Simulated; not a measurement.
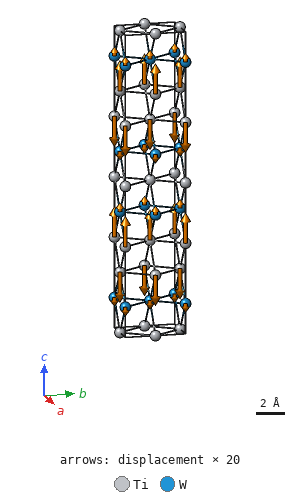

A relaxation of crystalline Ti$_{3}$W$_{2}$ (a generated structure, set up in Fmmm) (coarse preliminary run). The starting structure is drawn; orange arrows show the displacements (the part carried along by the change of the cell is left out), 20 times their true length.

The picture is a ball-and-stick view of the conventional cell (4 times the calculation's cell), seen slightly off an axis. Lengths and directions refer to the drawn axes.

Method: DFT PBE, scalar-relativistic, plane waves, PAW. Settings: plane-wave cutoff 420 eV; k-point mesh 6 × 6 × 6; occupations gaussian; smearing width 0.1 eV; no spin polarisation; cell and atoms relaxed; force threshold 0.04 eV/Å; at most 70 steps.

What did the optimiser do to the structure, and how much energy did it gain?

Answer. The largest moves relative to the cell, 0.11 Å, are those of Ti atoms. Largest moves by element: Ti 0.11 Å, W 0.03 Å. The volume changes by +6.6 %, with a 3.141 → 3.208 Å (+2.1 %), b 4.442 → 4.605 Å (+3.7 %), c 22.208 → 22.358 Å (+0.7 %). Among the contacts that change: Ti–Ti 3.141 → 3.372 Å, Ti–Ti 2.720 → 2.940 Å, W–W 2.720 → 2.806 Å, Ti–Ti 2.720 → 2.806 Å. The space group stays Fmmm (No. 69). Over 9 accepted moves (13 points after the start) the energy falls by 0.212 eV per cell of the calculation. Largest force component: 0.42 eV/Å at the start, 0.013 eV/Å at the end. The pressure goes from 10.89 to 0.03 GPa. The line search rejected the trial steps at points 7, 9, 11 of the run, counted from 0. The SCF was repeated once at an unchanged geometry on a basis and grid sized afresh for the cell, which shifted the energy by 1.2 meV per cell of the calculation at most.

Limits of the set-up: the k-point mesh may be coarse for a cell with partly filled bands.

The PBE cell relaxation behind this (5 atoms in its input) took 54 s of wall time on 4 threads of Intel Xeon at 2.7 GHz, with a peak memory of 0.54 GiB. The command was `dft run input.yaml --threads 4 --pin off --max-ram 8192MiB --backend cpu --events-out ev --progress --plain --runs-dir out`. The host was shared, and the program was a development build.
